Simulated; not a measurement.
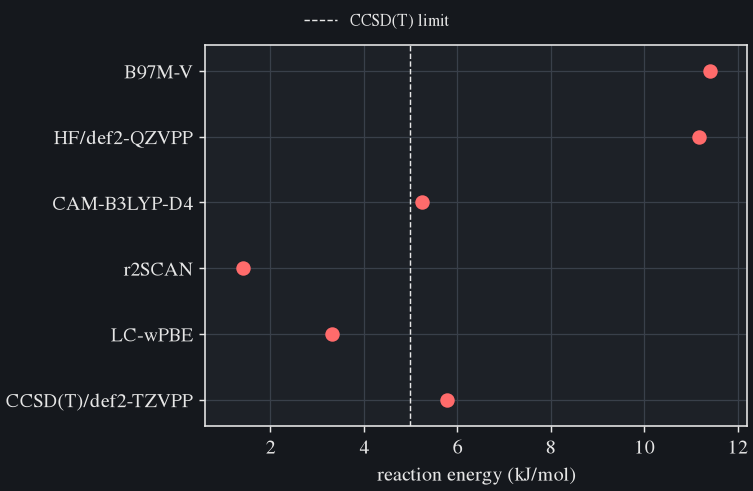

Electronic reaction energy of CH₆Cl₂Si₂ (Cl[SiH2]C[SiH2]Cl) + AlSiNH₆ ([AlH2][NH][SiH3]) → AlSi₂NH₇Cl ([SiH3][NH][AlH][SiH2]Cl) + CH₅ClSi (C[SiH2]Cl) (SMILES in brackets) at several levels (functionals in def2-TZVPP unless a basis is named), isolated molecules at PBE0-D4 triple-zeta geometries, minima by their frequencies, no zero-point or thermal terms. The line is frozen-core CCSD(T) at the basis limit (MP2 extrapolated from triple and quadruple zeta, plus CCSD(T) less MP2 in a smaller set). No dispersion term is added to r2SCAN and LC-wPBE. The distance of CCSD(T)/def2-TZVPP to the limit includes basis error.

Which level comes closest to the line (CCSD(T) limit), and which misses most?

Closest CAM-B3LYP-D4 (5.3 kJ/mol), against 5.0 kJ/mol; farthest B97M-V (11.4 kJ/mol).

Give the values.

| level | kJ/mol | less CCSD(T) limit |
| --- | --- | --- |
| B97M-V | 11.4 | 6.4 |
| HF/def2-QZVPP | 11.2 | 6.2 |
| CAM-B3LYP-D4 | 5.3 | 0.3 |
| r2SCAN | 1.4 | −3.6 |
| LC-wPBE | 3.3 | −1.7 |
| CCSD(T)/def2-TZVPP | 5.8 | 0.8 |
| CCSD(T) limit | 5.0 | 0.0 |

Known limits of this run: one conformer of each flexible molecule.
